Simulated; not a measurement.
# WC3: which structure is lowest, part 2 of 4

2 trial structures of WC3 are relaxed, then compared.

DFT PBE, scalar-relativistic, plane waves, PAW. Earlier steps stand in the parts before.

### Step 4. The relaxation (candidate A)

input.yaml

```yaml
crystal:
  lattice:
    - [4.0722620084, 0.0, 0.0]
    - [0.0, 4.0722620084, 0.0]
    - [0.0, 0.0, 4.0722620084]
  atoms:
    - { symbol: W, position: [0.0, 0.0, 0.0] }
    - { symbol: W, position: [0.5, 0.5, 0.5] }
    - { symbol: C, position: [0.0, 0.5, 0.25] }
    - { symbol: C, position: [0.0, 0.5, 0.75] }
    - { symbol: C, position: [0.25, 0.0, 0.5] }
    - { symbol: C, position: [0.75, 0.0, 0.5] }
    - { symbol: C, position: [0.5, 0.75, 0.0] }
    - { symbol: C, position: [0.5, 0.25, 0.0] }
basis:
  ecutwfc: 420
kpoints:
  mp_grid: { grid: [10, 10, 10] }
hamiltonian:
  xc: pbe
scf:
  occupations: { method: gaussian, width: 0.1 }
output:
  forces: true
  stress: true
  eigenvalues: true
relax:
  adjacent_minimum: "off"
  f_tol: 0.01
  max_steps: 80
  cell: { stress_tol: 0.05 }
```

Started as:

```
> dft run input.yaml --threads 1 --pin off --max-ram 2560MiB --backend cpu --events-out ev --progress --plain --runs-dir out
```

Standard output:

```text
Warning: RAYON_NUM_THREADS=1 ignored (pool sized by the plan → 1); use --threads N
Engine: dft, x86_64-unknown-linux-gnu
Pseudopotentials: kind: paw
Pseudopotential: W, paw, valence charge 14, recommended cutoff 420 eV (normal), W.paw
Pseudopotential: C, paw, valence charge 4, recommended cutoff 420 eV (normal), C.paw
Functional definition: PBE
  parameter kappa = 0.804
  parameter beta = 0.06672455060314922
  exchange = pbe_x(kappa = kappa, mu = beta*pi^2/3)
  correlation = pbe_c(beta = beta)
Crystal: 8 atoms, lattice volume = 67.532 Å³
Basis set: ecut = 420 eV, 1357 PW (Γ), exchange–correlation on 60×60×60 points (8 copies of the dense FFT grid, shifted against one another)
Bands: 34, of which v1, the nominal top of the filled ones, is band 26 counted from 1 (25 counted from 0)
Symmetry: 48 space group operations
Space group: Pm-3n (ITA 223), of the structure as read, at distance tolerance 4.1e-5 Å
k-points: 56 of 1000
Non-local potential: W, projectors of the file, l = 0: 3, l = 1: 2, l = 2: 2, l = 3: 1
Non-local potential: C, projectors of the file, l = 0: 2, l = 1: 2, l = 2: 1
PAW form: soft (Blöchl's): semilocal exchange-correlation on the pseudo side does not see the compensation charge
PAW one-centre angular grid: W, 590 points (default); XC on 64 Gauss nodes
PAW one-centre angular grid: C, 110 points (default); XC on 64 Gauss nodes
Initial density: superposition of atomic densities (neutral atoms: chi_scale 0, normalization atom), corrected by the library's trained network
Initial wavefunctions: pseudopotential atomic-orbital guess
Functional: x = pbe(κ = 0.804, μ = 0.2195149727645171), c = pbe(β = 0.06672455060314922)
SCF iter   1: F=—  HF=-22258.513064 eV  |F-HF|=—  |Δ(HF+E_count)|=         —  Δρ=1.77e-2  dr2=2.89e-1  ethr=1.77e-3  ⟨swp⟩=4.2  Hψ=7822  notcnv=0  defer=16
preconditioner: auto → Kerker (q_TF=auto, 2.612 Å⁻¹)  [metal: Δε(μ)=0.013 eV  Ē_g=8.861 eV  σ=0.100 eV  W_gap=0.07  n_scr=18 (ndim 8)  ℏωp=27.1 eV  f_vac=0.000  D(μ)=4.06/eV (n_scr^D=32)]
SCF iter   2: F=—  HF=-22258.465852 eV  |F-HF|=—  |Δ(HF+E_count)|=   4.72e-2  Δρ=4.76e-3  dr2=5.18e-3  ethr=5.56e-4  ⟨swp⟩=1.9  Hψ=2523  notcnv=0  defer=109
SCF iter   3: F=—  HF=-22258.468500 eV  |F-HF|=—  |Δ(HF+E_count)|=   2.65e-3  Δρ=2.66e-3  dr2=1.63e-3  ethr=9.97e-6  ⟨swp⟩=2.6  Hψ=2731  notcnv=0  defer=109
SCF iter   4: F=—  HF=-22258.469666 eV  |F-HF|=—  |Δ(HF+E_count)|=   1.17e-3  Δρ=2.55e-4  dr2=2.44e-5  ethr=3.13e-6  ⟨swp⟩=2.1  Hψ=3267  notcnv=0  defer=109
SCF iter   5: F=—  HF=-22258.469665 eV  |F-HF|=—  |Δ(HF+E_count)|=   1.01e-6  Δρ=3.99e-5  dr2=4.50e-7  ethr=4.69e-8  ⟨swp⟩=2.0  Hψ=2797  notcnv=0  defer=109
SCF iter   6: F=-22258.469666 eV  HF=-22258.469666 eV  |F-HF|=1.01e-8  |Δ(HF+E_count)|=   1.83e-7  Δρ=7.72e-6  dr2=2.00e-8  ethr=1.92e-10  ⟨swp⟩=9.4  Hψ=7666  notcnv=0
SCF 1 converged in 6 iterations: F = -22258.469666 eV  dr2 = 2.00e-8
relax step   1: F+E_penalty+E_count = -22258.46966566 eV  Δ(F+E_penalty+E_count) = +0.000e0 eV  max|allowed force component| = 1.527e-16 eV/Å  Δτ_max = 0.0000 Å  P = +0.301 GPa  Ω = 67.532 Å³  (6 SCF iters, dr2 threshold 1.00e-7 eV, accepted)
Crystal: 8 atoms, lattice volume = 67.600 Å³
Initial density: handed on by an earlier stage of this run
Initial wavefunctions: those handed on with the density
iter 1 solved again at ethr=2.33e-8 eV; its pass at ethr=3.10e-3 eV (dr2=1.21e-5 eV) is discarded
SCF iter   1: F=—  HF=-22258.469553 eV  |F-HF|=—  |Δ(HF+E_count)|=         —  Δρ=1.33e-4  dr2=1.11e-5  ethr=2.33e-8  ⟨swp⟩=2.0  Hψ=9273  notcnv=0
preconditioner: auto → Kerker (q_TF=auto, 2.612 Å⁻¹)  [metal: Δε(μ)=0.049 eV  Ē_g=8.888 eV  σ=0.100 eV  W_gap=0.27  n_scr=18 (ndim 8)  ℏωp=27.1 eV  f_vac=0.000  D(μ)=3.87/eV (n_scr^D=32)]
SCF iter   2: F=—  HF=-22258.469544 eV  |F-HF|=—  |Δ(HF+E_count)|=   8.10e-6  Δρ=5.11e-5  dr2=1.24e-6  ethr=2.14e-8  ⟨swp⟩=2.1  Hψ=2503  notcnv=0
SCF iter   3: F=—  HF=-22258.469544 eV  |F-HF|=—  |Δ(HF+E_count)|=   2.59e-7  Δρ=2.25e-5  dr2=2.49e-7  ethr=4.37e-10  ⟨swp⟩=4.4  Hψ=6264  notcnv=0
SCF iter   4: F=-22258.469544 eV  HF=-22258.469544 eV  |F-HF|=1.48e-9  |Δ(HF+E_count)|=   4.12e-8  Δρ=3.39e-6  dr2=5.19e-9  ethr=4.37e-10  ⟨swp⟩=5.1  Hψ=6941  notcnv=0
SCF 2 converged in 4 iterations: F = -22258.469544 eV  dr2 = 5.19e-9
relax step   2: F+E_penalty+E_count = -22258.46954417 eV  Δ(F+E_penalty+E_count) = +1.215e-4 eV  max|allowed force component| = 2.108e-16 eV/Å  Δτ_max = 0.0000 Å  P = -0.022 GPa  Ω = 67.600 Å³  energy of the carried Pulay correction = -1.810e-4 eV  (4 SCF iters, dr2 threshold 2.27e-7 eV, accepted)
Initial wavefunctions: pseudopotential atomic-orbital guess (no wavefunctions were taken with the density)
iter 1 solved again at ethr=3.08e-8 eV; its pass at ethr=3.10e-3 eV (dr2=1.60e-5 eV) is discarded
SCF iter   1: F=—  HF=-22258.469648 eV  |F-HF|=—  |Δ(HF+E_count)|=         —  Δρ=4.73e-6  dr2=7.03e-9  ethr=3.08e-8  ⟨swp⟩=3.1  Hψ=13029  notcnv=0
SCF iter   2: F=—  HF=-22258.469643 eV  |F-HF|=—  |Δ(HF+E_count)|=   5.27e-6  Δρ=2.92e-6  dr2=2.50e-9  ethr=1.35e-11  ⟨swp⟩=2.9  Hψ=3872  notcnv=0
SCF iter   3: F=—  HF=-22258.469643 eV  |F-HF|=—  |Δ(HF+E_count)|=   1.08e-9  Δρ=8.34e-7  dr2=5.29e-10  ethr=4.81e-12  ⟨swp⟩=1.1  Hψ=1976  notcnv=0
SCF iter   4: F=-22258.469643 eV  HF=-22258.469643 eV  |F-HF|=0.00e0  |Δ(HF+E_count)|=  2.55e-11  Δρ=2.50e-7  dr2=1.17e-11  ethr=1.00e-12  ⟨swp⟩=4.1  Hψ=7378  notcnv=0
SCF 3 converged in 4 iterations: F = -22258.469643 eV  dr2 = 1.17e-11
relax step   3: F+E_penalty+E_count = -22258.46964261 eV  Δ(F+E_penalty+E_count) = -9.844e-5 eV  max|allowed force component| = 5.459e-16 eV/Å  Δτ_max = 0.0000 Å  P = -0.019 GPa  Ω = 67.600 Å³  stress off target by 1.93e-2 GPa  SCF on the basis re-selected at this cell (its energy is not comparable with the rows above)  (4 SCF iters)
basis re-selected at this cell: Δ(F+E_penalty+E_count) = -9.844e-5 eV, ΔP = +0.003 GPa vs the last step (what re-selecting the basis moved, of the pressure what is left beyond the Pulay correction that the steps carried, after the strain that the cell walked since its last selection, with what the two solves' SCF thresholds leave and, on support functions, any second-order correction that the steps lacked; it is no measure of the basis error at this ecutwfc). This SCF's stress stands 1.93e-2 GPa from its target on what of the cell is left free (relax.cell.stress_tol is 5.00e-2 GPa) and its largest allowed force component is 5.46e-16 eV/Å (relax.f_tol is 1.00e-2 eV/Å): within both
SCF converged after 4 iterations
Free energy (F): -22258.469643 eV
Harris-Foulkes:  -22258.469643 eV  (|F-HF|=0.00e0)
Internal energy: -22258.450276 eV  (E = F + TS)
E sigma→0 (E₀):  -22258.459959 eV
Entropy (-TS):   -0.019367 eV (-2.421 meV/atom)
Fermi energy:    17.104446 eV
--- Per-component energies (eV) ---
  E_band       = -82.125233
  E_kinetic    = 1406.642995
  E_local      = -1613.808843  (includes V_loc(G=0)·N_el)
  E_nonlocal   = 163.818960
  E_hartree    = 535.919246
  E_xc         = -818.360009
  E_vxc        = -830.148922  (∫ρ·V_xc dr)
  E_paw        = -17712.790769  (= ΣΔE_a)
  E_vpaw       = -280.467893  (= ΣTr[D̂ρ^β])
  E_aug_tail   = 0.000005  (compensation charges beyond the density's cutoff)
  E_ewald      = -4219.871861
  E_smearing   = -0.019367  (= −TS)
  E_closure    = -0.000000  (closes the sum)
  Σ components = -22258.469643   (vs F -22258.469643, Δ=0.00e0)
--- Forces (eV/Å), atoms counted from 1 ---
  atom   1  W      0.00000000     0.00000000     0.00000000
  atom   2  W     -0.00000000     0.00000000     0.00000000
  atom   3  C     -0.00000000    -0.00000000    -0.00000000
  atom   4  C      0.00000000     0.00000000     0.00000000
  atom   5  C      0.00000000    -0.00000000    -0.00000000
  atom   6  C     -0.00000000     0.00000000     0.00000000
  atom   7  C      0.00000000     0.00000000    -0.00000000
  atom   8  C     -0.00000000    -0.00000000     0.00000000
  max |Σ_I F_I| component: 2.22e-16 eV/Å
--- Stress (GPa, compression-positive) ---
       -0.019287      -0.000000       0.000000
       -0.000000      -0.019287       0.000000
        0.000000       0.000000      -0.019287
  P = ⅓ Tr σ = -0.0193 GPa (-0.193 kbar)
--- Band table (eV; the first three rows and the last of 56) ---
  k-point 0: bands = ["-56.9433", "-56.9351", "-21.2880", "-21.2880", "-21.2880", "-21.1861", "-21.1861", "-21.1861", "0.4060", "4.7914", "4.7914", "9.3696", "9.3696", "9.3696", "10.4969", "10.4969", "11.9629", "11.9655", "11.9655", "11.9655", "13.4852", "13.4852", "13.4852", "15.5967", "15.5967", "15.5967", "18.2825", "18.2825", "18.2825", "21.5246", "21.5246", "22.6991", "22.6991", "24.2145"]
  k-point 1: bands = ["-56.9431", "-56.9352", "-21.2879", "-21.2854", "-21.2854", "-21.1910", "-21.1885", "-21.1885", "0.5010", "4.7198", "4.8605", "9.0785", "9.3412", "9.3412", "10.2011", "10.5915", "11.6155", "11.6155", "12.0306", "12.3336", "13.9458", "13.9632", "13.9632", "15.4664", "15.7137", "15.7137", "17.5559", "18.2886", "18.2886", "21.5520", "21.9791", "22.5286", "22.6490", "23.9052"]
  k-point 2: bands = ["-56.9424", "-56.9358", "-21.2868", "-21.2779", "-21.2779", "-21.2046", "-21.1954", "-21.1954", "0.7805", "4.4535", "5.0671", "8.5596", "9.2711", "9.2711", "9.6928", "10.8613", "11.0602", "11.0602", "12.2235", "13.0890", "14.8792", "14.8792", "14.9217", "15.1086", "16.0464", "16.0464", "16.1177", "18.3054", "18.3054", "21.6319", "22.2049", "22.3475", "22.6983", "23.1082"]
  k-point 55: bands = ["-56.9385", "-56.9385", "-21.2587", "-21.2587", "-21.2587", "-21.2587", "-21.2587", "-21.2587", "5.4837", "5.4837", "5.4837", "5.4837", "5.4837", "5.4837", "9.8683", "9.8683", "14.1659", "14.1659", "14.1659", "14.1659", "16.1698", "16.1698", "16.1698", "16.1698", "16.1698", "16.1698", "17.5374", "17.5374", "17.5374", "17.5374", "17.5374", "17.5374", "22.6766", "22.6766"]
--- Relaxed structure (2 steps of the walk, 2 accepted, 1 SCFs on fresh bases) ---
  F+E_penalty+E_count = -22258.46964261 eV   max|allowed force component| = 5.459e-16 eV/Å   (the final SCF, on the basis selected at the relaxed cell)
  cell:  # Å, volume = 67.6001 Å³
    - [4.073637726541164, -6.419766481290786e-35, 0.0]
    - [-6.419766481290786e-35, 4.073637726541164, 3.009265538105056e-35]
    - [3.209883240645393e-35, 3.009265538105056e-35, 4.073637726541164]
  atoms:
    - { symbol: W, position: [-3.0297629869543556e-35, 2.8573374511114254e-35, 2.001367826748304e-36] }
    - { symbol: W, position: [0.5, 0.5, 0.5] }
    - { symbol: C, position: [9.113921180269197e-36, 0.5, 0.25] }
    - { symbol: C, position: [1.2316109703066474e-36, 0.5, 0.7499999999999999] }
    - { symbol: C, position: [0.25, -3.054395206360489e-35, 0.5] }
    - { symbol: C, position: [0.7499999999999999, -1.6060207052798698e-34, 0.5] }
    - { symbol: C, position: [0.5, 0.7499999999999999, 2.0013678267483053e-36] }
    - { symbol: C, position: [0.5, 0.25, 2.0013678267483043e-36] }
```

Wall time 49 s (1 thread of an x86-64 CPU, shared host); peak memory 0.43 GiB.

Step by step:

```csv
step,energy from step 1 (eV/cell),largest force component (eV/Å),pressure (GPa),volume (Å³)
1,0.0000,0.0000,0.30,67.53
2,0.0001,0.0000,-0.02,67.60
3,0.0000,0.0000,-0.02,67.60
```

Step 1 is the start. Step 3 repeats the geometry before it on a plane-wave basis chosen anew for that cell, so its energy need not be comparable with the rows above.

|  | before | after | change |
| --- | --- | --- | --- |
| a (Å) | 4.072 | 4.074 | 0.0 % |
| b (Å) | 4.072 | 4.074 | 0.0 % |
| c (Å) | 4.072 | 4.074 | 0.0 % |
| volume (Å³/atom) | 8.44 | 8.45 | +0.1 % |
| shortest distance (Å) | 2.036 | 2.037 | 0.0 % |
| space group (0.01 Å) | Pm-3n | Pm-3n | same |

Forces and stress were held to the start's 48 operations: a distortion of lower symmetry was not tested.

### Step 5. Candidate B: TiAl3 (D0_22) type (I4/mmm, No. 139)

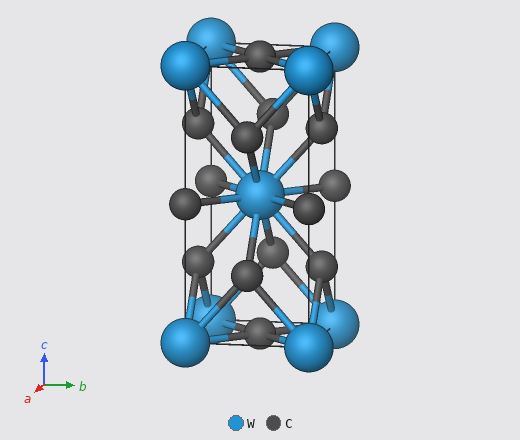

The start of candidate B, seen slightly off an axis (tungsten blue, carbon dark grey); 1×1×1 cells, with atoms on the faces drawn twice.

```xyz
4
Lattice="-1.6327 1.6327 3.6470 1.6327 -1.6327 3.6470 1.6327 1.6327 -3.6470" Properties=species:S:1:pos:R:3 pbc="T T T"
W     0.0000    0.0000    0.0000
C     0.0000    0.0000    3.6470
C     1.6327    0.0000    1.8235
C     0.0000    1.6327    1.8235
```

### Step 6. A first look at the start (candidate B)

input.yaml

```yaml
crystal:
  lattice:
    - [-1.6326861066, 1.6326861066, 3.6470390952]
    - [1.6326861066, -1.6326861066, 3.6470390952]
    - [1.6326861066, 1.6326861066, -3.6470390952]
  atoms:
    - { symbol: W, position: [0.0, 0.0, 0.0] }
    - { symbol: C, position: [0.5, 0.5, 0.0] }
    - { symbol: C, position: [0.25, 0.75, 0.5] }
    - { symbol: C, position: [0.75, 0.25, 0.5] }
basis:
  ecutwfc: 420
kpoints:
  mp_grid: { grid: [8, 8, 8] }
hamiltonian:
  xc: pbe
scf:
  occupations: { method: gaussian, width: 0.1 }
  lower_state_search: "off"
output:
  forces: true
  stress: true
  eigenvalues: true
```

Started as:

```
> dft run input.yaml --threads 1 --pin off --max-ram 2560MiB --backend cpu --events-out ev --progress --plain --runs-dir out
```

Standard output (excerpt; [...] marks lines left out):

```text
[...]
SCF converged after 7 iterations
Free energy (F): -11128.105819 eV
[...]
E sigma→0 (E₀):  -11128.101495 eV
Entropy (-TS):   -0.008648 eV (-2.162 meV/atom)
Fermi energy:    14.938175 eV
[...]
--- Forces (eV/Å), atoms counted from 1 ---
  atom   1  W      0.00000000     0.00000000     0.00000000
  atom   2  C     -0.00000000     0.00000000    -0.00000000
  atom   3  C      0.00000000    -0.00000000     0.00000000
[...]
--- Stress (GPa, compression-positive) ---
      -36.523904       0.000000       0.000000
        0.000000     -36.523904      -0.000000
        0.000000      -0.000000     -13.617053
  P = ⅓ Tr σ = -28.8883 GPa (-288.883 kbar)
--- Band table (eV; the first three rows and the last of 59) ---
  k-point 0: bands = ["-60.3083", "-24.4392", "-24.4392", "-24.3597", "-0.8774", "5.8803", "9.2485", "9.5618", "9.8226", "10.0900", "10.0900", "13.6867", "13.6867", "14.9529", "17.2799", "17.8167", "18.7138"]
[...]
```

Wall time 5.4 s (1 thread of an x86-64 CPU, shared host); peak memory 0.35 GiB.

From the probe: pressure -28.9 GPa, largest force 0.00 eV/Å, gap on this mesh none (metal). Stress or forces are large, so a loose relaxation on a coarse mesh comes first.

[end of part 2 of 4]
